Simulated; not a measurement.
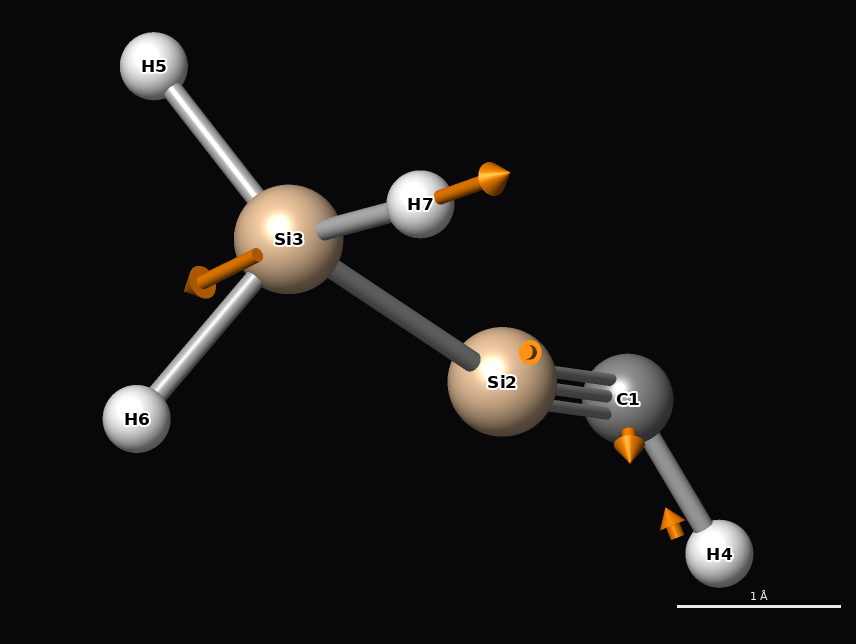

Arrows show the forces on the atoms, 0.1 Å of arrow for 1 eV/Å; forces under a tenth of the largest aren't drawn. Level of theory: ωB97M-V/def2-TZVPP.

Which bond do the forces act along most?

Answer. Si3–H7, now 1.249 Å: the forces push its atoms apart, so a first step downhill lengthens it.

List the force components in the frame of the picture (x right, y up, z towards the viewer), in eV/Å.

```tsv
atom	Fx	Fy	Fz
C1	0.07	−1.97	1.51
Si2	0.63	−0.07	−1.42
Si3	−4.54	−2.26	−5.08
H4	−0.76	1.87	−0.04
H5	−0.13	0.68	−0.09
H6	0.35	0.20	−0.11
H7	4.37	1.55	5.22
```

Timing: the wB97M-V/def2-TZVPP run behind this (7 atoms in its input) needed 5 s (wall time) on 4 threads (processor not recorded). The program was a development build.
